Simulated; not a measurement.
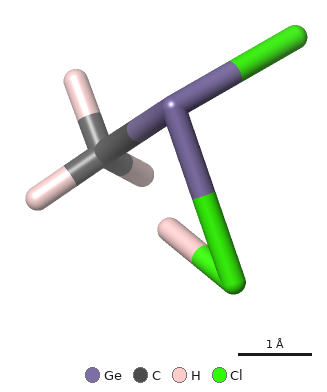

This is the input geometry for a constrained relaxation of CH4Cl2Ge. Style: stick. Shown at a tilt.

The reaction that was planned forms C2–H3 and breaks Ge1–C2, Ge1–H3 (atoms numbered from 1 in input order).

Method: RKS PBE0-D4/def2-SVP.

Input
```yaml
crystal:
  periodic: [false, false, false]
  atoms:
    - {symbol: Ge, position_ang: [-0.452600, 0.425100, -1.446600]}
    - {symbol: C, position_ang: [0.808100, -0.113400, 0.295200]}
    - {symbol: H, position_ang: [-0.560500, -0.833300, 0.219300]}
    - {symbol: Cl, position_ang: [-1.871900, -1.342900, -0.226800]}
    - {symbol: Cl, position_ang: [-1.350900, 2.165400, -0.507300]}
    - {symbol: H, position_ang: [1.386300, -1.035900, 0.216300]}
    - {symbol: H, position_ang: [1.528800, 0.690800, 0.112600]}
    - {symbol: H, position_ang: [0.512700, 0.044200, 1.337300]}
basis:
  gaussian: {orbitals: def2-SVP}
hamiltonian: {xc: pbe0, dispersion: d4}
relax: {f_tol: 0.04, max_steps: 150, escape_saddle: false, constraints: [{distance: [1, 2]}, {distance: [0, 1]}, {distance: [0, 2]}]}
```

Run as
```bash
dft run in.yaml --threads 4 --pin off --events-out ev --progress --plain --max-ram 9574MiB
```

Question: Predict the outcome.

Answer: After 5 geometry steps the energy has fallen by 3.34 kJ/mol. Largest force component left free by the constraints: 0.38 eV/Å at the start, 0.02 eV/Å at the end. The atom that moves furthest after the best rigid fit is H7 (0.18 Å). Largest moves by element: H 0.18 Å, Cl 0.10 Å, Ge 0.07 Å, C 0.02 Å. Some distances before and after: Ge1–Cl5 2.172 → 2.207 Å, Ge1–Cl4 2.575 → 2.609 Å, C2–H8 1.095 → 1.107 Å, H3–Cl4 1.476 → 1.464 Å. Bond angles that change, for instance: Ge1–C2–H6 116.7° → 111.9°, H6–C2–H7 105.1° → 109.0°, Ge1–C2–H8 124.0° → 126.6°.

Final geometry:

```xyz
8

Ge   -0.4252    0.3697   -1.4782
C     0.8148   -0.1300    0.2898
H    -0.5913   -0.7774    0.2617
Cl   -1.8853   -1.3307   -0.1429
Cl   -1.2788    2.1940   -0.5754
H     1.4660   -0.9966    0.1026
H     1.4107    0.7940    0.1949
H     0.4891   -0.1230    1.3476
```

After the run, drawn alike:

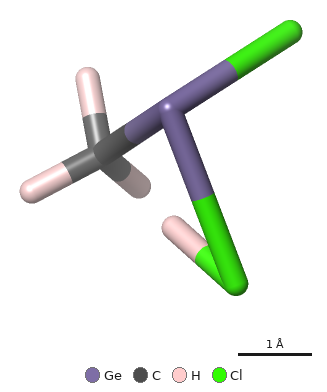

Timing: a run of the PBE0-D4/def2-SVP calculation behind this (8 atoms in its input) needed 13 s of wall time on 4 threads of Arm Neoverse V1. The host was shared with other jobs. The program was a development build.
